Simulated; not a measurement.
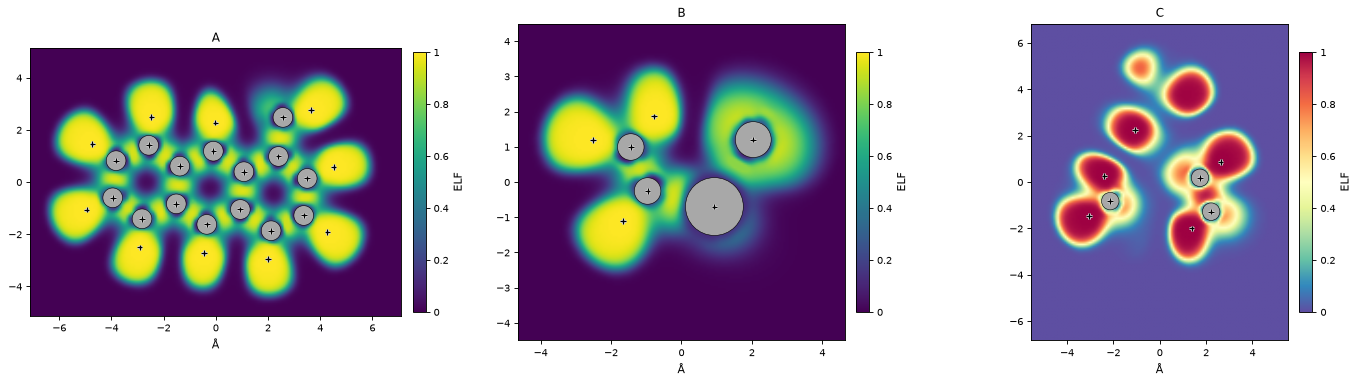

The ELF of 3 systems, each on a plane through atoms (crosses mark nuclei in the plane; grey discs cover the cores).

The calculation used RKS PBE0-D4/def2-TZVP.

System 1: C15H12, the plane of atoms C6, C7 and C8. Geometry: PBE-D4/def2-SVP; not at a stationary point (largest force 0.6 eV/Å).

```xyz
27

C    -2.7651    1.8948   -0.6153
C    -2.3969    0.5022   -0.1770
C    -3.3774   -0.4359    0.1074
C    -3.0562   -1.7627    0.5232
C    -1.7401   -2.1524    0.6570
C    -0.6793   -1.2311    0.3780
C     0.6719   -1.6055    0.5073
C     1.7240   -0.7103    0.2367
C     3.1020   -1.0815    0.3653
C     4.1085   -0.1762    0.0903
C     3.7908    1.1531   -0.3271
C     2.4737    1.5479   -0.4623
C     1.4007    0.6392   -0.1880
C     0.0480    1.0142   -0.3164
C    -1.0073    0.1209   -0.0466
H    -2.3648    2.6629    0.0801
H    -3.8636    2.0206   -0.6619
H    -2.3535    2.1312   -1.6195
H    -4.4366   -0.1496    0.0088
H    -3.8704   -2.4717    0.7373
H    -1.4817   -3.1732    0.9788
H     0.9118   -2.6317    0.8295
H     3.3419   -2.1072    0.6869
H     5.1632   -0.4737    0.1931
H     4.6050    1.8619   -0.5423
H     2.2260    2.5718   -0.7840
H    -0.1743    2.0418   -0.6393
```

System 2: C6H9ClGe (GeCl(vinyl)3), the plane of atoms C8, C9 and H11. Geometry: B3LYP-D4/def2-SVP.

```xyz
17

Ge   -0.0002   -0.0030   -0.0063
Cl    0.0211    0.0093    2.1916
C     1.8341   -0.2901   -0.5939
C     2.8709   -0.4366    0.2367
H     2.0025   -0.3308   -1.6786
H     2.7436   -0.4014    1.3239
H     3.8898   -0.5972   -0.1343
C    -0.6797    1.7295   -0.5802
C    -1.0406    2.7059    0.2581
H    -0.7621    1.8910   -1.6636
H    -0.9734    2.5827    1.3442
H    -1.4185    3.6685   -0.1054
C    -1.1716   -1.4573   -0.5589
C    -1.8243   -2.2558    0.2913
H    -1.2874   -1.6118   -1.6402
H    -1.7319   -2.1358    1.3760
H    -2.4723   -3.0670   -0.0604
```

System 3: C8H21AlSe (Al(SeMe2)Et3), the plane of atoms C19, C18 and H20. Geometry: PBE-D4/def2-SVP.

```yaml
atoms:
  - { symbol: Al, position_ang: [-0.0802, 0.0902, -0.5913] }
  - { symbol: Se, position_ang: [0.0088, -0.0320, 2.0484] }
  - { symbol: C, position_ang: [1.5397, 1.1583, 2.3319] }
  - { symbol: C, position_ang: [0.9507, -1.7418, 2.2157] }
  - { symbol: H, position_ang: [2.3439, 0.9099, 1.6154] }
  - { symbol: H, position_ang: [1.8910, 1.0727, 3.3767] }
  - { symbol: H, position_ang: [1.1758, 2.1848, 2.1395] }
  - { symbol: H, position_ang: [1.7811, -1.7856, 1.4870] }
  - { symbol: H, position_ang: [1.3185, -1.8648, 3.2510] }
  - { symbol: H, position_ang: [0.2100, -2.5291, 1.9821] }
  - { symbol: C, position_ang: [1.8484, -0.1024, -1.1150] }
  - { symbol: C, position_ang: [2.0119, -0.2754, -2.6381] }
  - { symbol: H, position_ang: [2.3191, -0.9725, -0.6000] }
  - { symbol: H, position_ang: [2.4310, 0.7884, -0.7841] }
  - { symbol: H, position_ang: [3.0723, -0.3824, -2.9592] }
  - { symbol: H, position_ang: [1.4749, -1.1748, -3.0098] }
  - { symbol: H, position_ang: [1.5990, 0.5918, -3.1979] }
  - { symbol: C, position_ang: [-0.8635, 1.9260, -0.7690] }
  - { symbol: C, position_ang: [-2.0615, 2.2932, 0.1226] }
  - { symbol: H, position_ang: [-1.1548, 2.0400, -1.8408] }
  - { symbol: H, position_ang: [-0.0447, 2.6707, -0.6304] }
  - { symbol: H, position_ang: [-2.4539, 3.3173, -0.0666] }
  - { symbol: H, position_ang: [-2.9135, 1.5937, -0.0163] }
  - { symbol: H, position_ang: [-1.8065, 2.2522, 1.2060] }
  - { symbol: C, position_ang: [-1.2189, -1.5302, -0.8931] }
  - { symbol: C, position_ang: [-2.5657, -1.6080, -0.1566] }
  - { symbol: H, position_ang: [-0.6065, -2.4353, -0.6691] }
  - { symbol: H, position_ang: [-1.3964, -1.5927, -1.9930] }
  - { symbol: H, position_ang: [-3.1385, -2.5363, -0.3774] }
  - { symbol: H, position_ang: [-2.4444, -1.5704, 0.9497] }
  - { symbol: H, position_ang: [-3.2273, -0.7553, -0.4185] }
```

Q: Which map belongs to which system?

A: Panel A is system 1, C15H12: the plane holds C and H. C–C (1.38 Å): the ELF peaks at about 0.90 between the atoms (localised, covalent bonding). Panel B is system 2, C6H9ClGe: the plane holds Ge, Cl, C and H. C–C (1.34 Å): the ELF peaks at about 0.90 between the atoms (a multiple bond). Panel C is system 3, C8H21AlSe: the plane holds C and H. C–C (1.54 Å): the ELF peaks at about 0.95 between the atoms; localised, covalent bonding.

Cost: 3 timed runs behind this (PBE0-D4/def2-TZVP single point; inputs of 17 to 31 atoms) took 26 s to 2 min of wall time each, on 4 threads of AMD EPYC or Intel Xeon at 2.5 GHz. Launch command of the longest: `dft run in.yaml --threads 4 --pin off --events-out ev --progress --plain --max-ram 6963MiB`. The hosts were shared with other jobs. The program was a development build.
